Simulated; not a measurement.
Single-point calculation, with input and output: Al2H4Se

The run: single-point calculation of Al2H4Se, multiplicity 3, SMILES [AlH2][AlH][SeH]. Method and program: CCSD(T)/cc-pVDZ, UHF.

The geometry is that of the parent species in another charge or spin state. The geometry comes from this level: PBE0-D4/def2-TZVP.

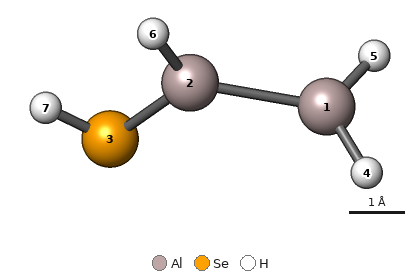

Figure 1. The structure as given in the input (ball-and-stick view, seen at a tilt; atoms are numbered from 1 in the order of the input). Sticks mark near contacts.

### Summary

- outcome: converged
- total energy: −2886.201139 hartree
- SCF energy: −2885.893090 hartree
- MP2 energy: −2886.144107 hartree
- CCSD energy: −2886.192236 hartree
- correlation energy: −0.308049 hartree
- (T) correction: −0.008903 hartree
- basis functions: 83
- T1 diagnostic: 0.018
- ⟨S²⟩: 2.009
- SCF solution under orbital rotations: stable
- hardware: 1 thread of Arm Neoverse V2, 24 GiB of memory available, shared host
- wall time: 57 s
- peak memory: 0.61 GiB

### The input
```yaml
basis:
  gaussian:
    orbitals: cc-pVDZ
crystal:
  periodic: [false, false, false]
  atoms:
    - {symbol: Al, position_ang: [-1.578100, 0.539600, -0.900300]}
    - {symbol: Al, position_ang: [0.683400, 0.231600, 0.310300]}
    - {symbol: Se, position_ang: [1.280700, -1.943000, 0.899300]}
    - {symbol: H, position_ang: [-1.688000, 0.476100, -2.487900]}
    - {symbol: H, position_ang: [-2.924300, 0.803000, -0.090900]}
    - {symbol: H, position_ang: [1.737000, 1.353100, 0.713600]}
    - {symbol: H, position_ang: [2.550600, -1.528300, 1.510400]}
magnetization:
  spin_polarized: true
  initial_magnetization: 2
correlation:
  method: ccsd_t
  frozen_orbitals: {Al: 5, H: 0, Se: 9}
accuracy: high
scf:
  omitted_lower_state_checks: [cluster_reference, increment]
```

Launch command:
```bash
dft run run.yaml --threads 1 --pin off --max-ram 2610MiB --events-out events.jsonl --progress --plain --runs-dir runs
```

### Log
```
Functional definition: HF
  name "HF"
  exchange = exact_x
  correlation = 0
these checks for a lower state are left out or cut short: cluster_reference, increment
1807 factors; integrals over basis functions are off by at most 4.8e-9 eV
mean field evaluation 1: about -78527.1542 eV, gradient 1.1e1 eV
mean field evaluation 2: about -78527.1628 eV, gradient 1.1e1 eV
mean field evaluation 4: about -78529.0366 eV, gradient 2.0e0 eV
mean field evaluation 8: about -78529.1494 eV, gradient 2.1e-1 eV
mean field evaluation 16: about -78529.0788 eV, gradient 1.2e0 eV
mean field evaluation 32: about -78527.5794 eV, gradient 9.1e-2 eV
mean field -78529.15153507 eV, -2885.8930899433 hartree, gradient 2.9e-8 eV, S^2 2.009020; 7 other end points of the search recorded, 0 dependent functions left out
19 core orbitals not correlated: weight in the atoms' cores, before any rotation towards them, 1.000 or more for the frozen orbitals, at most 0.000 for the correlated occupied ones
reference -78529.15153507 eV, -2885.8930899433 hartree; 14, 12 occupied and 50, 52 virtual orbitals, 1807 factors
second order -6.83052678 eV of doubles, -0.00000000 eV of singles
cycle   1  -7.69868409 eV  change   -8.7e-1 eV  update   9.1e-2
cycle   2  -8.08254794 eV  change   -3.8e-1 eV  update   3.7e-2
cycle   3  -8.14052127 eV  change   -5.8e-2 eV  update   1.8e-2
cycle   4  -8.13763731 eV  change    2.9e-3 eV  update   8.9e-3
cycle   5  -8.13890690 eV  change   -1.3e-3 eV  update   3.5e-3
cycle   6  -8.13952236 eV  change   -6.2e-4 eV  update   1.5e-3
cycle   7  -8.13989899 eV  change   -3.8e-4 eV  update   6.4e-4
cycle   8  -8.14026626 eV  change   -3.7e-4 eV  update   2.6e-4
cycle   9  -8.14022015 eV  change    4.6e-5 eV  update   1.1e-4
cycle  10  -8.14019007 eV  change    3.0e-5 eV  update   4.4e-5
cycle  11  -8.14019781 eV  change   -7.7e-6 eV  update   2.4e-5
cycle  12  -8.14019166 eV  change    6.1e-6 eV  update   1.7e-5
cycle  13  -8.14019668 eV  change   -5.0e-6 eV  update   1.4e-5
cycle  14  -8.14019047 eV  change    6.2e-6 eV  update   1.1e-5
cycle  15  -8.14018520 eV  change    5.3e-6 eV  update   6.9e-6
cycle  16  -8.14018782 eV  change   -2.6e-6 eV  update   3.3e-6
cycle  17  -8.14018929 eV  change   -1.5e-6 eV  update   1.4e-6
cycle  18  -8.14018998 eV  change   -6.9e-7 eV  update   7.5e-7
cycle  19  -8.14018986 eV  change    1.3e-7 eV  update   4.6e-7
cycle  20  -8.14018955 eV  change    3.0e-7 eV  update   2.7e-7
cycle  21  -8.14018947 eV  change    8.6e-8 eV  update   1.5e-7
cycle  22  -8.14018946 eV  change    9.9e-9 eV  update   8.5e-8
cycle  23  -8.14018946 eV  change    2.0e-9 eV  update   5.5e-8
cycle  24  -8.14018946 eV  change   -3.9e-9 eV  update   3.9e-8
cycle  25  -8.14018946 eV  change  -5.1e-10 eV  update   3.0e-8
cycle  26  -8.14018953 eV  change   -7.2e-8 eV  update   9.5e-8
cycle  27  -8.14018953 eV  change    5.6e-9 eV  update   3.1e-8
cycle  28  -8.14018953 eV  change   -1.2e-9 eV  update   1.1e-8
cycle  29  -8.14018953 eV  change   4.1e-10 eV  update   5.9e-9
cycle  30  -8.14018953 eV  change   -1.0e-9 eV  update   3.2e-9
perturbative correction -0.24225618 eV, -0.0089027503 hartree
Total energy: -78537.53398078 eV, -2886.2011391412 hartree
Checks for a lower state left out: cluster_reference, increment
```
